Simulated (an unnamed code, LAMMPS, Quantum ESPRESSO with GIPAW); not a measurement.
# A simulated 27Al 3Q-MAS spectrum of Si4Al6Ca2Na4O21

The model is an aluminosilicate glass of 37 atoms, Si4Al6Ca2Na4O21, relaxed by DFT; shifts by GIPAW (PBE, against aqueous Al3+), field gradients by PAW. The triple-quantum MAS spectrum is simulated at 9.4 T (104.4 MHz, spin 5/2), sheared, with both axes in ppm so that δ_F1 = δ_iso − (10/17) δ_QIS and the centre of gravity δ_F2 = δ_iso + δ_QIS.

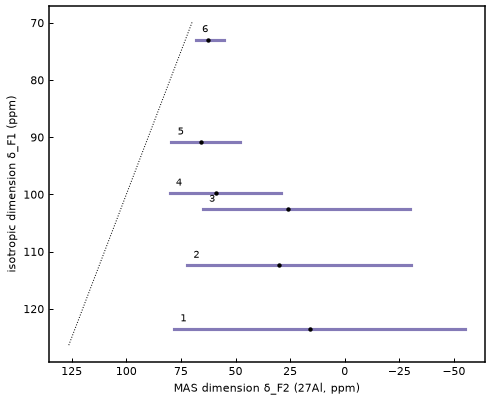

Each bar is the ridge of one atom, or of like atoms, drawn over its width; the dot is its centre of gravity, and the dotted line is δ_F1 = δ_F2.

| ridge | atoms | δ_F1 (ppm) | δ_F2 (ppm) |
| --- | --- | --- | --- |
| 1 | 1 | 123.49 | 16.11 |
| 2 | 1 | 112.38 | 29.97 |
| 3 | 1 | 102.59 | 26.10 |
| 4 | 1 | 99.76 | 58.78 |
| 5 | 1 | 90.82 | 65.63 |
| 6 | 1 | 72.93 | 62.74 |

Q: What are the isotropic shift and the quadrupolar product behind each ridge?

δ_iso = (17 δ_F1 + 10 δ_F2) / 27 and δ_QIS = (17/27)(δ_F2 − δ_F1) = −6000 (P_Q/ν0)² ppm, with P_Q = |C_Q| (1 + η²/3)^½.

| ridge | δ_iso (ppm) | P_Q (MHz) | surroundings in the model | mean bond (Å) | bridge angle (°) |
| --- | --- | --- | --- | --- | --- |
| 1 | 83.7 | 11.08 | Al[4] | 1.771 | 127 |
| 2 | 81.9 | 9.71 | Al[4] | 1.766 | 130 |
| 3 | 74.3 | 9.35 | Al[4] | 1.784 | 136 |
| 4 | 84.6 | 6.84 | Al[4] | 1.769 | 127 |
| 5 | 81.5 | 5.37 | Al[4] | 1.771 | 122 |
| 6 | 69.2 | 3.41 | Al[4] | 1.759 | 139 |

The last columns come from the model and can't be read from the spectrum alone. Sites with P_Q over about 8 MHz are hard to excite and would be weak in a measured spectrum. Over the 6 sites of class Al[4], δ_iso falls with the mean bridging angle, by 0.86 ppm for each degree (correlation -0.88; few points, so a rough guide). A cell this small, quenched at 20 K/ps, samples local units but gives no reliable shares of them. Strain and the lack of motion tend to raise the couplings of tetrahedral and modifier sites above measured ones. In tests on four oxide crystals this set-up gave field gradients 4 to 9 % above those of a second PAW code at oxygen, and 6 % below at Al in corundum. The response used a single k-point, (¼, ¼, ¼). In tests on three oxide cells of about 25 atoms that left errors of 1 to 3.5 ppm on Si and Al, under 1 ppm on B, Li and H and 5 to 12 ppm on O (r.m.s., against a shifted 2×2×2 mesh); other nuclei were not tested. Spans missed by up to 10 ppm on Si and Al and by tens of ppm on O, so none are given for anions. The reference line of 27Al has a scatter of 4.0 ppm.

Wall times in the study that this comes from, which may hold more runs than are used here (PBE, Na4Ca2Al6Si4O21, 37 atoms), on shared hosts:

| program | run | k-mesh | cutoff | hardware | wall time |
| --- | --- | --- | --- | --- | --- |
| unnamed code | SCF and fields at the nuclei | 2×2×2 | 420 eV | 4 threads of Arm Neoverse V1 | 21 s |

Each time is that of one step. Some steps read the files of earlier runs, which need not all be listed here.

[Hosts, paths, dates, database ids (printed as entryN), source tags and the programs' standing remarks are cut or masked in the printed files.]

[Where a shifted k mesh is named, it is that of the shielding runs; field gradients and relaxations by the unnamed code can have run on the unshifted mesh.]

[This study's Quantum ESPRESSO runs used a patched development version (8.0dev).]
